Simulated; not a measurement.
# Bands of 1T-PdTe₂ monolayer along high-symmetry lines

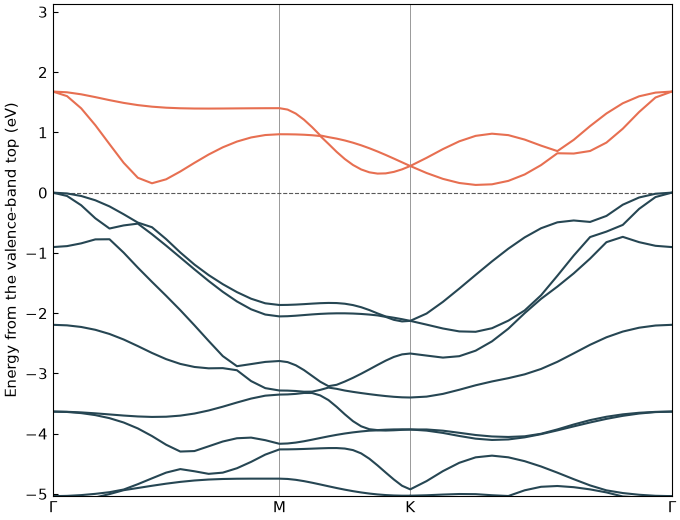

1T-PdTe₂ monolayer, with a = 3.962 Å in the plane. These bands were taken from a PBE calculation by the program (a plane-wave cutoff of 420 eV and 12 × 12 × 1 k-points). Zero is the top of the valence band.

Along this path the valence-band top lies at Γ and the conduction-band bottom between K and Γ (about 25 % of the way from K). The gap between them is 0.13 eV and indirect; the smallest vertical gap is 0.73 eV, between Γ and M (about 44 % of the way from Γ). Spin–orbit coupling is left out.

```
point  highest filled (eV)  lowest empty (eV)  difference (eV)
    Γ                 0.00               1.68             1.68
    M                −1.86               0.97             2.83
    K                −2.13               0.44             2.57
```

The run (SCF, bands and DOS, PBE-D3(BJ), Te2Pd, 3 atoms, k-mesh 12×12×1, cutoff 420 eV) took 15 s on 2 threads of Arm Neoverse V2, shared host.
